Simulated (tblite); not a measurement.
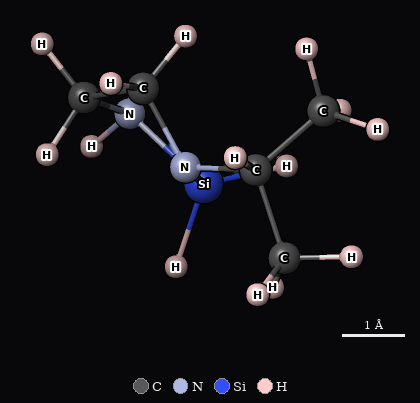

Figure 1. The structure as given in the input (ball-and-stick view, seen at a tilt). Bond lengths as drawn: C–C 1.50 to 1.51 Å, C–H 1.09 to 1.14 Å, C–N 1.42 to 1.46 Å, H–N 1.06 Å, H–Si 1.45 to 1.47 Å and N–Si 1.78 to 1.79 Å.

**Run report: C5H14N2Si, geometry relaxation**

C5H14N2Si, SMILES CC(C)N1CCN[SiH2]1, computed with GFN2-xTB geometry optimisation, gas phase (tblite 0.8.0).

It belongs to a series of runs on one base structure; here: H on N replaced by iPr.

**The input**
```
{"job": {"kind": "relax", "xc": "GFN2-xTB", "basis": "xTB"}, "charge": 0, "multiplicity": 1}
C     -1.678200    -1.218400     0.034600
C     -1.206200     0.104500     0.568900
C     -1.981300     1.271100    -0.004000
N      0.171000     0.401600     0.363900
C      1.108600    -0.547700     0.961700
C      2.434500    -0.163100     0.367200
N      2.354700    -0.299700    -1.077400
Si     0.719300     0.390600    -1.327600
H     -1.371200    -1.426000    -0.995700
H     -2.816400    -1.202600     0.123000
H     -1.350000    -2.031000     0.704600
H     -1.406800     0.134200     1.683300
H     -2.980900     0.873700    -0.302400
H     -2.196000     2.058400     0.746700
H     -1.456700     1.697000    -0.892500
H      1.068800    -0.342200     2.066900
H      0.850000    -1.604400     0.739300
H      2.577500     0.936400     0.560200
H      3.284600    -0.739200     0.800900
H      3.060300     0.361900    -1.516400
H      0.901700     1.774700    -1.785200
H     -0.097500    -0.410400    -2.221500
```

The first line tells a small driver script what to run in tblite; the rest is the geometry in Å.

Run on 1 CPU thread, shared host.

Launch command:
```bash
OMP_NUM_THREADS=1 python <driver script> task.json out
```

**The program's output**
```
step      E/eV     max force
  0    -692.16090    2.370
  1    -692.48332    1.137
  2    -692.59841    0.732
  3    -692.69109    0.707
  4    -692.77146    0.603
  5    -692.83223    0.503
  6    -692.89105    0.650
  7    -692.93807    0.416
  8    -692.96772    0.350
  9    -692.98842    0.379
 10    -693.00807    0.359
 11    -693.02851    0.298
 12    -693.04489    0.208
 13    -693.05494    0.185
 14    -693.06261    0.191
 15    -693.07151    0.193
 16    -693.08049    0.250
 17    -693.08695    0.164
 18    -693.09156    0.164
 19    -693.09554    0.142
 20    -693.10165    0.149
 21    -693.10739    0.163
 22    -693.11203    0.131
 23    -693.11520    0.102
 24    -693.11875    0.124
 25    -693.12278    0.163
 26    -693.12662    0.142
 27    -693.13006    0.163
 28    -693.13411    0.171
 29    -693.13997    0.182
 30    -693.14735    0.217
 31    -693.15426    0.190
 32    -693.15958    0.160
 33    -693.16431    0.180
 34    -693.16941    0.160
 35    -693.17427    0.127
 36    -693.17768    0.187
 37    -693.18022    0.177
 38    -693.18453    0.120
 39    -693.19063    0.115
 40    -693.19631    0.120
 41    -693.20168    0.164
 42    -693.20565    0.150
 43    -693.21121    0.132
 44    -693.21457    0.108
 45    -693.21686    0.083
 46    -693.21854    0.083
 47    -693.22020    0.090
 48    -693.22158    0.082
 49    -693.22279    0.078
 50    -693.22401    0.070
 51    -693.22536    0.062
 52    -693.22663    0.071
 53    -693.22764    0.066
 54    -693.22846    0.062
 55    -693.22928    0.066
 56    -693.23007    0.064
 57    -693.23072    0.049
 58    -693.23117    0.044
 59    -693.23147    0.032
 60    -693.23173    0.034
 61    -693.23200    0.034
 62    -693.23228    0.036
 63    -693.23252    0.030
 64    -693.23269    0.024
 65    -693.23282    0.023
 66    -693.23293    0.022
 67    -693.23304    0.020
 68    -693.23317    0.025
 69    -693.23333    0.028
 70    -693.23354    0.034
 71    -693.23378    0.030
 72    -693.23401    0.035
 73    -693.23422    0.033
 74    -693.23444    0.037
 75    -693.23473    0.042
 76    -693.23508    0.042
 77    -693.23537    0.031
 78    -693.23555    0.027
 79    -693.23566    0.022
 80    -693.23575    0.019
 81    -693.23583    0.022
 82    -693.23590    0.021
 83    -693.23596    0.017
 84    -693.23602    0.014
 85    -693.23608    0.013
 86    -693.23612    0.017
 87    -693.23616    0.016
 88    -693.23621    0.014
 89    -693.23626    0.015
 90    -693.23630    0.017
 91    -693.23635    0.024
 92    -693.23641    0.025
 93    -693.23650    0.021
 94    -693.23658    0.019
 95    -693.23664    0.017
 96    -693.23669    0.016
 97    -693.23674    0.019
 98    -693.23681    0.026
 99    -693.23690    0.025
100    -693.23697    0.014
101    -693.23702    0.014
102    -693.23705    0.012
103    -693.23707    0.009
```

**Trajectory as extended XYZ (Å, eV, eV/Å), 10 of the 104 frames kept, from step=0 to step=103**
```
22
Properties=species:S:1:pos:R:3:forces:R:3 step=0 energy=-692.16090
C    -1.6782   -1.2184    0.0346   -1.7300  -0.9750   0.5690
C    -1.2062    0.1045    0.5689   -0.2040   1.0030   1.3800
C    -1.9813    1.2711   -0.0040   -1.4100   0.4670  -0.6440
N     0.1710    0.4016    0.3639    1.2330  -1.0260  -1.7450
C     1.1086   -0.5477    0.9617   -0.4350   0.4660   1.0780
C     2.4345   -0.1631    0.3672    1.2150   0.6910   0.6060
N     2.3547   -0.2997   -1.0774   -0.4710   1.4770  -0.8210
Si    0.7193    0.3906   -1.3276    0.6640   0.3510   0.2200
H    -1.3712   -1.4260   -0.9957   -0.2740   0.1040   0.4890
H    -2.8164   -1.2026    0.1230    1.3280  -0.2700  -0.3770
H    -1.3500   -2.0310    0.7046   -0.0160   0.2040  -0.4640
H    -1.4068    0.1342    1.6833    0.2760  -0.3040  -0.6470
H    -2.9809    0.8737   -0.3024    0.6220   0.5670  -0.0900
H    -2.1960    2.0584    0.7467    0.4860  -0.3620  -0.5440
H    -1.4567    1.6970   -0.8925   -0.6280  -0.2770   0.8130
H     1.0688   -0.3422    2.0669    0.2470  -0.5370  -0.6690
H     0.8500   -1.6044    0.7393    0.2440   0.4830   0.2380
H     2.5775    0.9364    0.5602    0.1470  -0.8640   0.5400
H     3.2846   -0.7392    0.8009   -0.4320   0.2800  -0.3250
H     3.0603    0.3619   -1.5164   -0.8900  -1.4190   0.5980
H     0.9017    1.7747   -1.7852   -0.2230   0.0010   0.0520
H    -0.0975   -0.4104   -2.2215    0.2520  -0.0600  -0.2580
22
Properties=species:S:1:pos:R:3:forces:R:3 step=11 energy=-693.02851
C    -1.7759   -1.2558    0.0886    0.1590   0.2240   0.1160
C    -1.2427    0.1117    0.5758    0.2040  -0.1470  -0.0950
C    -2.0486    1.2801   -0.0149    0.1000  -0.1730   0.1380
N     0.1588    0.2716    0.2327   -0.0730  -0.0960  -0.1720
C     1.1248   -0.5200    0.9798   -0.0570   0.1210  -0.1030
C     2.4792   -0.1048    0.4203   -0.0530  -0.0860   0.0060
N     2.2887   -0.1362   -1.0148    0.1350  -0.0190   0.0260
Si    0.7276    0.4741   -1.3871   -0.1110   0.0200  -0.1520
H    -1.4500   -1.3991   -0.9414   -0.1840  -0.0530   0.1270
H    -2.8596   -1.3100    0.1446    0.0100   0.0610   0.0080
H    -1.3667   -2.0552    0.7042    0.0130   0.0130  -0.0720
H    -1.2847    0.1455    1.6767   -0.2120  -0.0340  -0.0910
H    -3.0388    0.9674   -0.3189   -0.1430  -0.1350   0.0010
H    -2.1628    2.0726    0.7136    0.0790   0.1440   0.0790
H    -1.5401    1.6788   -0.8838    0.0070  -0.0080  -0.0390
H     1.0457   -0.3074    2.0500   -0.0210   0.0020   0.0110
H     0.9925   -1.6028    0.8169   -0.0490   0.1690   0.0680
H     2.7312    0.8966    0.7936    0.0280   0.0340  -0.0440
H     3.2737   -0.7890    0.7164    0.0600  -0.1430   0.0500
H     3.1041    0.1047   -1.5520    0.0240   0.0100   0.0360
H     0.7487    1.8869   -1.8039   -0.1310  -0.0550   0.0740
H     0.0846   -0.3903   -2.3983    0.2160   0.1530   0.0280
22
Properties=species:S:1:pos:R:3:forces:R:3 step=23 energy=-693.11520
C    -1.7988   -1.2559    0.0977   -0.0300  -0.0900  -0.0040
C    -1.2243    0.0935    0.5434   -0.0980   0.0210  -0.0170
C    -2.0559    1.2535   -0.0102   -0.0490   0.0790  -0.0020
N     0.1587    0.2572    0.1726   -0.0310  -0.0150  -0.0110
C     1.1140   -0.4772    0.9736    0.0270   0.0030   0.0010
C     2.4902   -0.1254    0.4246    0.0540  -0.0170   0.0400
N     2.3185   -0.1102   -1.0111    0.0290   0.0390   0.0610
Si    0.7617    0.4992   -1.4252    0.0780  -0.0140   0.0290
H    -1.5893   -1.4336   -0.9533   -0.0360   0.0740  -0.0310
H    -2.8735   -1.2780    0.2605   -0.0040  -0.0250  -0.0110
H    -1.3579   -2.0618    0.6765    0.0600  -0.0760   0.0000
H    -1.2810    0.1155    1.6435    0.0290   0.0540  -0.0220
H    -3.0766    0.9399   -0.2164    0.0140   0.0160   0.0700
H    -2.0824    2.0714    0.7040    0.0110   0.0580  -0.0150
H    -1.6218    1.6270   -0.9316   -0.0420  -0.0860  -0.0200
H     1.0216   -0.2009    2.0305   -0.0150   0.0190  -0.0310
H     0.9534   -1.5607    0.8833    0.0370   0.0030   0.0480
H     2.8215    0.8481    0.8167   -0.0790   0.0080  -0.0300
H     3.2355   -0.8676    0.7239    0.0130  -0.0880  -0.0450
H     3.1619    0.0912   -1.5199   -0.0270   0.0620  -0.0420
H     0.6114    1.9294   -1.7419    0.0790  -0.0420  -0.0060
H     0.3027   -0.3353   -2.5428   -0.0180   0.0170   0.0370
22
Properties=species:S:1:pos:R:3:forces:R:3 step=34 energy=-693.16941
C    -1.8332   -1.2637    0.0898   -0.0250  -0.0310  -0.0510
C    -1.2392    0.0786    0.5271   -0.0010   0.0410  -0.0620
C    -2.0866    1.2351   -0.0118    0.0440  -0.0050  -0.0480
N     0.1436    0.2011    0.1210    0.0150   0.0800   0.0580
C     1.1047   -0.4580    0.9792    0.0500  -0.0140   0.0380
C     2.5003   -0.1632    0.4261   -0.0520  -0.0190   0.0810
N     2.3631   -0.0893   -1.0114   -0.0990   0.0370   0.1200
Si    0.8017    0.5034   -1.4408    0.0000   0.0650   0.0930
H    -1.7660   -1.3577   -0.9881    0.0020   0.0350  -0.1330
H    -2.8756   -1.3442    0.3817   -0.0510   0.0140   0.0690
H    -1.2893   -2.0898    0.5344    0.0670  -0.0570   0.0620
H    -1.2652    0.1278    1.6277    0.0160  -0.0550  -0.0420
H    -3.1443    0.9722    0.0214    0.1110   0.0570   0.0400
H    -1.9325    2.1347    0.5798    0.0410  -0.0210  -0.0380
H    -1.8129    1.4545   -1.0404   -0.0400  -0.0780  -0.0050
H     1.0118   -0.0770    2.0049   -0.0010   0.0010  -0.0210
H     0.9357   -1.5441    1.0174    0.0120   0.0230  -0.0770
H     2.8699    0.7778    0.8562    0.0080   0.0420  -0.0370
H     3.2027   -0.9556    0.7068    0.0020  -0.0190  -0.0310
H     3.1935    0.2344   -1.4768    0.0390  -0.0300  -0.0080
H     0.7040    1.9503   -1.7112   -0.0450  -0.0810  -0.0250
H     0.4035   -0.3079   -2.5947   -0.0920   0.0170   0.0150
22
Properties=species:S:1:pos:R:3:forces:R:3 step=46 energy=-693.21854
C    -1.8269   -1.2703    0.0446   -0.0070  -0.0410   0.0020
C    -1.2368    0.0660    0.5151    0.0320  -0.0640  -0.0100
C    -2.0669    1.2192   -0.0384    0.0500   0.0090   0.0410
N     0.1501    0.2277    0.1542    0.0250   0.0080  -0.0070
C     1.1061   -0.4397    1.0114    0.0020  -0.0240  -0.0440
C     2.5030   -0.1575    0.4598    0.0150   0.0060  -0.0110
N     2.3581   -0.0447   -0.9751   -0.0280   0.0210   0.0030
Si    0.7944    0.5290   -1.4100   -0.0200  -0.0060  -0.0400
H    -1.8748   -1.3077   -1.0415    0.0590   0.0510   0.0290
H    -2.8323   -1.3874    0.4412   -0.0250  -0.0210   0.0030
H    -1.2233   -2.1049    0.3946    0.0110   0.0310  -0.0140
H    -1.2854    0.0853    1.6163   -0.0450   0.0380  -0.0420
H    -3.1160    1.0686    0.2071    0.0200   0.0540  -0.0150
H    -1.7311    2.1598    0.3909   -0.0120   0.0040  -0.0430
H    -1.9539    1.2700   -1.1187   -0.0360  -0.0170   0.0390
H     1.0018   -0.0716    2.0403    0.0410  -0.0090  -0.0270
H     0.9369   -1.5245    1.0231   -0.0380  -0.0360   0.0110
H     2.9053    0.7629    0.9066   -0.0130   0.0100  -0.0260
H     3.1867   -0.9792    0.7009    0.0100   0.0190   0.0360
H     3.1987    0.2441   -1.4484   -0.0540  -0.0280   0.0290
H     0.6981    1.9567   -1.7464   -0.0410   0.0210   0.0580
H     0.2976   -0.2823   -2.5291    0.0530  -0.0270   0.0300
22
Properties=species:S:1:pos:R:3:forces:R:3 step=57 energy=-693.23072
C    -1.8164   -1.2690    0.0344    0.0040   0.0020   0.0060
C    -1.2394    0.0651    0.5223   -0.0050   0.0250  -0.0200
C    -2.0542    1.2210   -0.0461   -0.0110   0.0380   0.0050
N     0.1488    0.2301    0.1713    0.0190  -0.0090   0.0250
C     1.1040   -0.4521    1.0147    0.0440  -0.0140  -0.0050
C     2.4969   -0.1557    0.4607    0.0160   0.0110  -0.0090
N     2.3450   -0.0484   -0.9733   -0.0010   0.0060   0.0160
Si    0.7820    0.5326   -1.3969   -0.0060  -0.0260   0.0170
H    -1.8620   -1.2716   -1.0518    0.0190  -0.0150   0.0100
H    -2.8172   -1.4177    0.4315   -0.0260   0.0110  -0.0050
H    -1.1933   -2.0979    0.3595    0.0110  -0.0030  -0.0020
H    -1.3093    0.0942    1.6218    0.0150  -0.0070  -0.0360
H    -3.0923    1.1357    0.2615   -0.0470  -0.0020   0.0150
H    -1.6596    2.1687    0.3077    0.0210   0.0200   0.0100
H    -2.0065    1.2143   -1.1315    0.0000  -0.0260  -0.0040
H     1.0149   -0.0907    2.0472   -0.0140  -0.0390  -0.0110
H     0.9298   -1.5375    1.0163    0.0080   0.0080   0.0130
H     2.8808    0.7759    0.9015    0.0030  -0.0160  -0.0120
H     3.1958   -0.9640    0.7059   -0.0150   0.0320   0.0190
H     3.1856    0.2258   -1.4537   -0.0320  -0.0030   0.0180
H     0.6362    1.9632   -1.6959    0.0010   0.0080  -0.0070
H     0.3199   -0.3026   -2.5089   -0.0060   0.0000  -0.0450
22
Properties=species:S:1:pos:R:3:forces:R:3 step=69 energy=-693.23333
C    -1.8104   -1.2653    0.0343   -0.0100   0.0070   0.0110
C    -1.2399    0.0701    0.5265   -0.0030   0.0010  -0.0120
C    -2.0522    1.2292   -0.0435   -0.0060  -0.0040   0.0050
N     0.1504    0.2285    0.1794   -0.0060   0.0270  -0.0010
C     1.1075   -0.4641    1.0136   -0.0210  -0.0050  -0.0010
C     2.4954   -0.1471    0.4630   -0.0060  -0.0020  -0.0010
N     2.3373   -0.0613   -0.9714    0.0000   0.0110  -0.0110
Si    0.7745    0.5213   -1.3947   -0.0070   0.0050  -0.0080
H    -1.8239   -1.2770   -1.0532    0.0040  -0.0080   0.0250
H    -2.8228   -1.4073    0.4047   -0.0040   0.0030  -0.0100
H    -1.1958   -2.0919    0.3828   -0.0190   0.0040  -0.0030
H    -1.3131    0.0977    1.6253    0.0090  -0.0050  -0.0210
H    -3.0919    1.1508    0.2662    0.0090  -0.0100   0.0070
H    -1.6522    2.1770    0.3058    0.0160  -0.0070  -0.0040
H    -2.0064    1.2144   -1.1295   -0.0060  -0.0060   0.0150
H     1.0121   -0.1288    2.0532   -0.0070   0.0070   0.0030
H     0.9428   -1.5499    0.9936    0.0060  -0.0230  -0.0040
H     2.8625    0.7954    0.8925   -0.0070   0.0150  -0.0020
H     3.2066   -0.9382    0.7224    0.0130  -0.0040  -0.0030
H     3.1713    0.2156   -1.4595    0.0240   0.0000   0.0020
H     0.6227    1.9527   -1.6935    0.0120  -0.0080   0.0010
H     0.3152   -0.3024   -2.5196    0.0110   0.0020   0.0120
22
Properties=species:S:1:pos:R:3:forces:R:3 step=80 energy=-693.23575
C    -1.8189   -1.2647    0.0396    0.0010  -0.0010   0.0020
C    -1.2375    0.0682    0.5256   -0.0060  -0.0090  -0.0080
C    -2.0514    1.2298   -0.0343    0.0100   0.0000   0.0000
N     0.1509    0.2221    0.1702   -0.0090   0.0070  -0.0080
C     1.1056   -0.4793    0.9999   -0.0100   0.0020  -0.0090
C     2.4914   -0.1322    0.4656    0.0010   0.0000   0.0030
N     2.3449   -0.0583   -0.9709    0.0050  -0.0010   0.0040
Si    0.7816    0.5203   -1.4010    0.0050  -0.0090  -0.0090
H    -1.7926   -1.2973   -1.0470   -0.0030  -0.0030   0.0140
H    -2.8474   -1.3778    0.3736   -0.0010   0.0080   0.0020
H    -1.2375   -2.0988    0.4252   -0.0070   0.0040   0.0020
H    -1.2993    0.0975    1.6248   -0.0070  -0.0130  -0.0090
H    -3.0802    1.1697    0.3129    0.0030   0.0070   0.0000
H    -1.6226    2.1741    0.2893   -0.0070   0.0040  -0.0090
H    -2.0431    1.1994   -1.1206    0.0010   0.0020   0.0010
H     0.9950   -0.1661    2.0446    0.0070   0.0050   0.0060
H     0.9534   -1.5665    0.9544    0.0130  -0.0100  -0.0030
H     2.8243    0.8248    0.8919    0.0110  -0.0030   0.0090
H     3.2210   -0.9017    0.7380    0.0080  -0.0010  -0.0010
H     3.1855    0.2103   -1.4535   -0.0130   0.0140  -0.0020
H     0.6328    1.9510   -1.7011   -0.0030  -0.0020   0.0080
H     0.3338   -0.3051   -2.5287    0.0010   0.0000   0.0060
22
Properties=species:S:1:pos:R:3:forces:R:3 step=92 energy=-693.23641
C    -1.8285   -1.2658    0.0415   -0.0040  -0.0010   0.0060
C    -1.2382    0.0645    0.5224    0.0050   0.0090   0.0010
C    -2.0487    1.2299   -0.0355   -0.0110   0.0010  -0.0070
N     0.1504    0.2136    0.1656    0.0090  -0.0040   0.0000
C     1.1078   -0.4840    0.9956   -0.0010  -0.0070   0.0090
C     2.4949   -0.1292    0.4671   -0.0130   0.0010   0.0050
N     2.3511   -0.0487   -0.9694    0.0010  -0.0020   0.0060
Si    0.7838    0.5176   -1.4027    0.0140   0.0070   0.0020
H    -1.7987   -1.3081   -1.0442    0.0040   0.0030   0.0000
H    -2.8595   -1.3650    0.3722   -0.0030   0.0010   0.0010
H    -1.2575   -2.1018    0.4373    0.0010  -0.0070   0.0010
H    -1.2987    0.0927    1.6215   -0.0010   0.0030   0.0010
H    -3.0722    1.1834    0.3291    0.0020   0.0070   0.0060
H    -1.6064    2.1740    0.2698    0.0000  -0.0050   0.0040
H    -2.0621    1.1901   -1.1214    0.0180  -0.0060  -0.0060
H     0.9937   -0.1737    2.0412    0.0010  -0.0050  -0.0060
H     0.9644   -1.5725    0.9462   -0.0010   0.0000   0.0020
H     2.8254    0.8264    0.8995   -0.0010  -0.0130   0.0000
H     3.2259   -0.8988    0.7393   -0.0100   0.0160  -0.0170
H     3.1882    0.2356   -1.4487    0.0010   0.0070   0.0000
H     0.6306    1.9490   -1.6969   -0.0090  -0.0020  -0.0050
H     0.3439   -0.3097   -2.5313   -0.0020  -0.0020  -0.0020
22
Properties=species:S:1:pos:R:3:forces:R:3 step=103 energy=-693.23707
C    -1.8373   -1.2660    0.0503   -0.0010   0.0010   0.0020
C    -1.2372    0.0626    0.5242    0.0020   0.0050   0.0020
C    -2.0400    1.2305   -0.0401   -0.0060   0.0050  -0.0040
N     0.1511    0.2021    0.1639    0.0030   0.0010   0.0000
C     1.1102   -0.4963    0.9911    0.0000  -0.0020   0.0000
C     2.4952   -0.1273    0.4666   -0.0020   0.0020   0.0010
N     2.3548   -0.0323   -0.9694   -0.0040   0.0040   0.0010
Si    0.7816    0.5158   -1.4035   -0.0020   0.0010  -0.0030
H    -1.7905   -1.3205   -1.0344   -0.0020   0.0020   0.0000
H    -2.8749   -1.3458    0.3653   -0.0010  -0.0040   0.0000
H    -1.2855   -2.1065    0.4637    0.0050   0.0040   0.0040
H    -1.2972    0.0977    1.6231    0.0020  -0.0010   0.0020
H    -3.0653    1.1929    0.3210    0.0080  -0.0020  -0.0010
H    -1.5929    2.1727    0.2647   -0.0010  -0.0060  -0.0020
H    -2.0471    1.1867   -1.1260    0.0030  -0.0020   0.0030
H     0.9936   -0.1932    2.0385   -0.0030  -0.0040  -0.0040
H     0.9735   -1.5853    0.9354   -0.0030   0.0000  -0.0050
H     2.8185    0.8255    0.9095    0.0030  -0.0020   0.0030
H     3.2327   -0.8935    0.7283   -0.0080   0.0000   0.0040
H     3.1891    0.2733   -1.4403    0.0030   0.0020  -0.0070
H     0.6078    1.9440   -1.7017    0.0020  -0.0040   0.0010
H     0.3494   -0.3177   -2.5316    0.0020   0.0010   0.0030
```

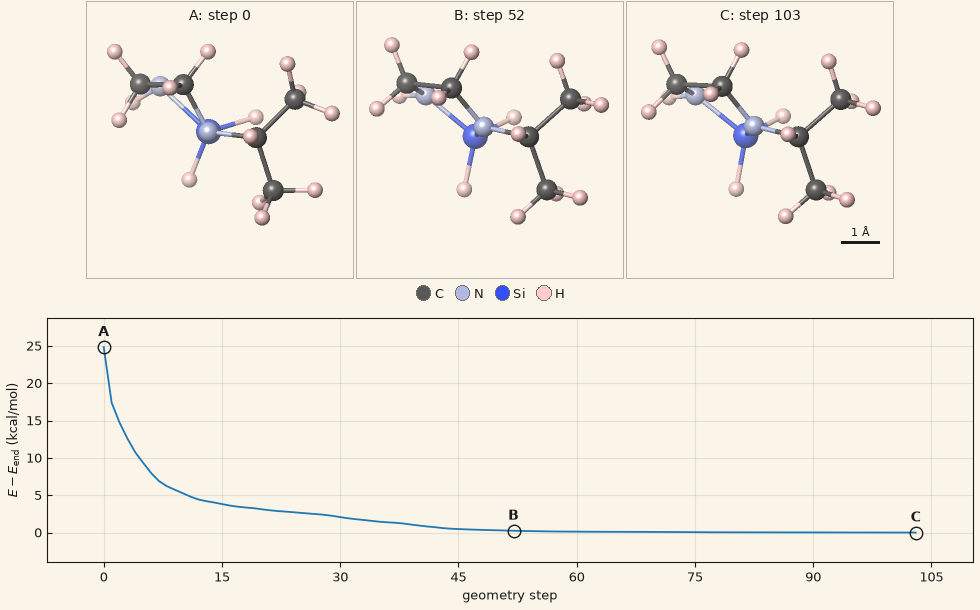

Figure 2. Frames of the relaxation (ball-and-stick view, seen at a tilt) above the curves, on which the letters mark them (steps are counted from 0).

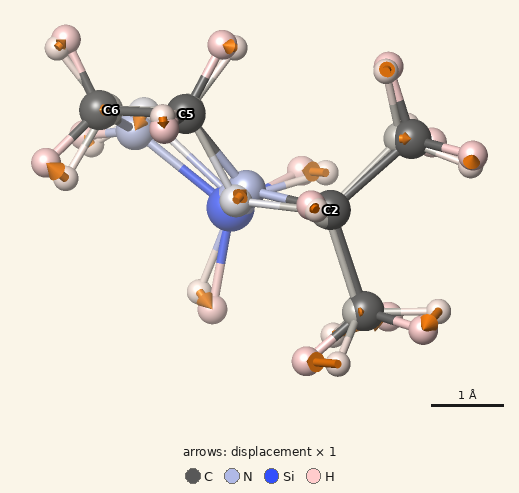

Figure 3. Start (faint) and end (solid) with the displacements as orange arrows, at true length (ball-and-stick view, seen at a tilt). The two geometries are laid on each other by the best rigid fit. The energy falls by 24.8 kcal/mol in 103 geometry steps. The largest force component goes from 1.7 to 0.008 eV/Å. The atom that moves furthest after the best rigid fit is H15 (0.82 Å). Largest moves by element: H 0.82 Å, N 0.29 Å, C 0.17 Å, Si 0.16 Å. Distances before and after: N7–Si8 1.793 → 1.722 Å, N4–Si8 1.778 → 1.718 Å, N7–H20 1.062 → 1.006 Å, C1–H10 1.142 → 1.087 Å. Among the angles that change: Si8–N7–H20 108.0° → 122.9°, C6–N7–Si8 98.8° → 111.1°, C2–N4–Si8 115.7° → 126.8°. (Atoms are counted from 1 in the order of the input.)

**Summary**

```tsv
quantity	value
outcome	converged
total energy	−693.2371 eV
wall time	3.2 s
peak memory	0.18 GiB
```

Hardware: one thread of Intel Xeon at 2.5 GHz. The machine was shared with other jobs.
